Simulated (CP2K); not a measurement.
# A workflow on C2H2O (oxirene)

Aim: a series of 8 runs (HF/DZVP-MOLOPT-PBE0-GTH, UHF/DZVP-MOLOPT-PBE0-GTH) of C2H2O. The setting varied is the cutoff. 

Program for the calculation: CP2K 2026.2.

8 further runs of the same task are left out: 8 set aside as unsound or not needed.

**1. The molecule**

The species is C2H2O (5 atoms), meant as a singlet with charge 0. SMILES: `C1=CO1`. The shape is that of a PBE0-D4/def2-TZVP optimisation.

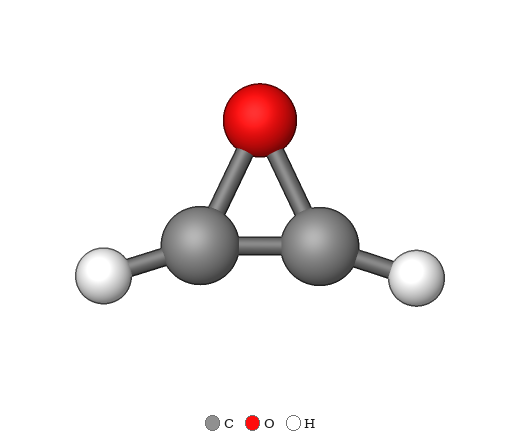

Viewed from a chosen angle; carbon grey, oxygen red, hydrogen white.

**2. Energy and gradient at HF/DZVP-MOLOPT-PBE0-GTH (core potential, admm exchange PBEX, admm type ADMM2) (run 1)**

Contents of molecule.xyz:

```xyz
5

C     -0.550820    -0.179980    -0.281690
C      0.460490     0.413850     0.178260
O      0.401180    -1.038480     0.459010
H     -1.479160    -0.375050    -0.779730
H      1.168330     1.179640     0.424140
```

Contents of mol.inp:

```
&GLOBAL
  PROJECT_NAME mol
  RUN_TYPE ENERGY_FORCE
  PRINT_LEVEL MEDIUM
&END
&FORCE_EVAL
  METHOD QS
  &DFT
    BASIS_SET_FILE_NAME BASIS_MOLOPT_UZH
    BASIS_SET_FILE_NAME BASIS_ADMM_UZH
    POTENTIAL_FILE_NAME POTENTIAL_UZH
    CHARGE 0
    MULTIPLICITY 1
    &QS
      METHOD GPW
      EPS_DEFAULT 1.0E-10
    &END
    # plane-wave cutoff in Ry
    &MGRID
      CUTOFF 350
      REL_CUTOFF 50
      NGRIDS 4
    &END
    # cluster boundary conditions
    &POISSON
      PERIODIC NONE
      POISSON_SOLVER MULTIPOLE
    &END
    # SCF settings
    &SCF
      SCF_GUESS ATOMIC
      EPS_SCF 1.0E-06
      MAX_SCF 80
      ADDED_MOS 5
      &DIAGONALIZATION
        ALGORITHM STANDARD
      &END
      &MIXING
        METHOD DIRECT_P_MIXING
        ALPHA 0.4
      &END
    &END
    # functional
    &XC
      &XC_FUNCTIONAL NONE
      &END
      # exact exchange
      &HF
        FRACTION 1
        &SCREENING
          EPS_SCHWARZ 1.0E-09
          SCREEN_ON_INITIAL_P F
        &END
        &INTERACTION_POTENTIAL
          POTENTIAL_TYPE COULOMB
        &END
        &MEMORY
          MAX_MEMORY 1750
        &END
      &END
    &END
    &AUXILIARY_DENSITY_MATRIX_METHOD
      ADMM_TYPE ADMM2
      EXCH_CORRECTION_FUNC PBEX
    &END
    # extra output
    &PRINT
      &MOMENTS
        PERIODIC F
        REFERENCE COM
        MAX_MOMENT 1
      &END
      &MO ON
        ENERGIES T
        OCCUPATION_NUMBERS T
        NDIGITS 6
        &EACH
          QS_SCF 0
        &END
        ADD_LAST NUMERIC
      &END
      &HIRSHFELD OFF
      &END
    &END
  &END
  # structure
  &SUBSYS
    &CELL
      ABC [angstrom] 9.6 9.2 8.2
      PERIODIC NONE
    &END
    &TOPOLOGY
      COORD_FILE_NAME molecule.xyz
      COORD_FILE_FORMAT XYZ
      &CENTER_COORDINATES
      &END
    &END
    &KIND C
      BASIS_SET ORB DZVP-MOLOPT-PBE0-GTH-q4
      BASIS_SET AUX_FIT admm-dzp-q4
      POTENTIAL GTH-PBE0-q4
    &END
    &KIND O
      BASIS_SET ORB DZVP-MOLOPT-PBE0-GTH-q6
      BASIS_SET AUX_FIT admm-dzp-q6
      POTENTIAL GTH-PBE0-q6
    &END
    &KIND H
      BASIS_SET ORB DZVP-MOLOPT-PBE0-GTH-q1
      BASIS_SET AUX_FIT admm-dzp-q1
      POTENTIAL GTH-PBE0-q1
    &END
  &END
  # extra output
  &PRINT
    &FORCES ON
    &END
  &END
&END
```

Command:

```sh
$ OMP_NUM_THREADS=2 cp2k.psmp -i mol.inp > mol.out 2>&1
```

Output:

```text
CP2K| version string:                                       CP2K version 2026.2
[...]
 GLOBAL| Method name                                                        CP2K
[...]
 GLOBAL| Run type                                                   ENERGY_FORCE
[...]
 DFT| Spin restricted Kohn-Sham (RKS) calculation                            RKS
 DFT| Multiplicity                                                             1
[...]
 DFT| Charge                                                                   0
[...]
 QS| Method:                                                                 GPW
[...]
 QS| Density cutoff [a.u.]:                                                175.0
[...]
 QS| Relative density cutoff [a.u.]:                                        25.0
[...]
                             - Atoms:                                          5
[...]
                             - Spherical basis functions:                     49
[...]
 Number of electrons:                                                         16
[...]
     1 P_Mix/Diag. 0.40E+00    1.0     1.51150329       -24.7315099604 -2.47E+01
[...]
    20 DIIS/Diag.  0.56E-06    0.6     0.00000052       -27.6603260414 -2.15E-12
  *** SCF run converged in    20 steps ***
[...]
  Overlap energy of the core charge distribution:               0.00000618062499
  Self energy of the core charge distribution:                -70.51552769010640
  Core Hamiltonian energy:                                     20.47504694230657
  Hartree energy:                                              29.15247795975418
  Exchange-correlation energy:                                 -0.37834054252279
  Hartree-Fock Exchange energy:                                -6.39398889149173
  Total energy:                                               -27.66032604143519
[...]
 ENERGY| Total FORCE_EVAL ( QS ) energy [hartree]            -27.660326041435582
 FORCES| Atomic forces [hartree/bohr]
 FORCES|   Atom     x               y               z               |f|
 FORCES|      1 -1.23719840E-02  5.44644436E-03 -8.37390289E-03   1.59013205E-02
 FORCES|      2  4.47283273E-03  1.53168808E-02 -7.31254585E-04   1.59733467E-02
 FORCES|      3  7.65493398E-03 -1.72662352E-02  3.58820775E-03   1.92248830E-02
 FORCES|      4  8.93056485E-04 -1.72011994E-03  8.34354265E-04   2.11009704E-03
 FORCES|      5  4.73381218E-04 -1.84083304E-03  7.27809454E-04   2.03530407E-03
 FORCES| Sum     1.12222044E-03 -6.38629415E-05 -3.95478601E-03
 FORCES| Total atomic force                                       4.11142185E-03
[...]
```

Run time: 15 s. Hardware: 2 threads of Arm Neoverse V2, shared host; peak memory 0.83 GiB.

**3. The doublet cation: energy and gradient at UHF/DZVP-MOLOPT-PBE0-GTH (core potential, admm exchange PBEX, admm type ADMM2) (run 2)**

molecule.xyz is that of step 2.

Contents of calc.inp:

```
&FORCE_EVAL
    METHOD Quickstep
    &DFT
        BASIS_SET_FILE_NAME BASIS_MOLOPT_UZH
        BASIS_SET_FILE_NAME BASIS_ADMM_UZH
        POTENTIAL_FILE_NAME POTENTIAL_UZH
        CHARGE 1
        MULTIPLICITY 2
        UKS T
        # Quickstep
        &QS
            METHOD GPW
            EPS_DEFAULT 1.0E-10
        &END
        # real-space grids
        &MGRID
            CUTOFF 350
            REL_CUTOFF 50
            NGRIDS 4
        &END
        # isolated system
        &POISSON
            PERIODIC NONE
            POISSON_SOLVER MULTIPOLE
        &END
        &SCF
            SCF_GUESS ATOMIC
            EPS_SCF 1.0E-06
            MAX_SCF 40
            &OT ON
                MINIMIZER DIIS
                PRECONDITIONER FULL_SINGLE_INVERSE
            &END
            &OUTER_SCF
                EPS_SCF 1.0E-06
                MAX_SCF 8
            &END
        &END
        &XC
            &XC_FUNCTIONAL NONE
            &END
            &HF
                FRACTION 1
                &SCREENING
                    EPS_SCHWARZ 1.0E-09
                    SCREEN_ON_INITIAL_P F
                &END
                &INTERACTION_POTENTIAL
                    POTENTIAL_TYPE COULOMB
                &END
                &MEMORY
                    MAX_MEMORY 1750
                &END
            &END
        &END
        &AUXILIARY_DENSITY_MATRIX_METHOD
            ADMM_TYPE ADMM2
            EXCH_CORRECTION_FUNC PBEX
        &END
        # extra output
        &PRINT
            &MOMENTS
                PERIODIC F
                REFERENCE COM
                MAX_MOMENT 1
            &END
            &MO_CUBES
                NLUMO 5
                NHOMO -1
                WRITE_CUBE F
            &END
            &HIRSHFELD OFF
            &END
        &END
    &END
    # structure
    &SUBSYS
        &CELL
            ABC [angstrom] 9.6 9.2 8.2
            PERIODIC NONE
        &END
        &TOPOLOGY
            COORD_FILE_NAME molecule.xyz
            COORD_FILE_FORMAT XYZ
            &CENTER_COORDINATES
            &END
        &END
        &KIND C
            BASIS_SET ORB DZVP-MOLOPT-PBE0-GTH-q4
            BASIS_SET AUX_FIT admm-dzp-q4
            POTENTIAL GTH-PBE0-q4
        &END
        &KIND O
            BASIS_SET ORB DZVP-MOLOPT-PBE0-GTH-q6
            BASIS_SET AUX_FIT admm-dzp-q6
            POTENTIAL GTH-PBE0-q6
        &END
        &KIND H
            BASIS_SET ORB DZVP-MOLOPT-PBE0-GTH-q1
            BASIS_SET AUX_FIT admm-dzp-q1
            POTENTIAL GTH-PBE0-q1
        &END
    &END
    # extra output
    &PRINT
        &FORCES ON
        &END
    &END
&END

&GLOBAL
    PROJECT_NAME calc
    RUN_TYPE ENERGY_FORCE
    PRINT_LEVEL MEDIUM
&END
```

Command:

```sh
$ OMP_NUM_THREADS=2 cp2k.psmp -i calc.inp > calc.out 2>&1
```

Output:

```text
CP2K| version string:                                       CP2K version 2026.2
[...]
 GLOBAL| Method name                                                        CP2K
[...]
 GLOBAL| Run type                                                   ENERGY_FORCE
[...]
 DFT| Spin unrestricted (spin-polarized) Kohn-Sham calculation               UKS
 DFT| Multiplicity                                                             2
[...]
 DFT| Charge                                                                   1
[...]
 QS| Method:                                                                 GPW
[...]
 QS| Density cutoff [a.u.]:                                                175.0
[...]
 QS| Relative density cutoff [a.u.]:                                        25.0
[...]
                             - Atoms:                                          5
[...]
                             - Spherical basis functions:                     49
[...]
 Number of electrons:                                                          8
[...]
     1 OT DIIS     0.80E-01    1.5     0.16510243       -24.6017158315 -2.46E+01
[...]
    12 OT DIIS     0.80E-01    1.2     0.00000062       -27.3761203525 -5.49E-10
  *** SCF run converged in    12 steps ***
[...]
  Overlap energy of the core charge distribution:               0.00000618062499
  Self energy of the core charge distribution:                -70.51552769010640
  Core Hamiltonian energy:                                     19.97278140126561
  Hartree energy:                                              29.61131538068354
  Exchange-correlation energy:                                 -0.38489203455876
  Hartree-Fock Exchange energy:                                -6.05980359040651
  Total energy:                                               -27.37612035249752
[...]
 HOMO - LUMO gap [eV] :   14.489484
[...]
 ENERGY| Total FORCE_EVAL ( QS ) energy [hartree]            -27.376120352537022
 FORCES| Atomic forces [hartree/bohr]
 FORCES|   Atom     x               y               z               |f|
 FORCES|      1 -2.05763326E-02 -4.39551659E-02 -2.34151260E-03   4.85893481E-02
 FORCES|      2  4.07257834E-02 -8.02642878E-03  2.53741372E-02   4.86503837E-02
 FORCES|      3 -2.16896646E-02  5.82136133E-02 -2.84674197E-02   6.83349127E-02
 FORCES|      4 -5.29282220E-03 -6.81725179E-03 -1.62190859E-03   8.78176954E-03
 FORCES|      5  7.60764682E-03  8.20918660E-04  4.26549142E-03   8.76040037E-03
 FORCES| Sum     7.74610935E-04  2.35685469E-04 -2.79121228E-03
 FORCES| Total atomic force                                       2.90627523E-03
[...]
```

Wall time 64 s (2 threads of Arm Neoverse V2, shared host); peak memory 1 GiB.

Runs 3 to 5 aren't shown in full; the table further down has their settings and results.

[end of part 1 of 2]
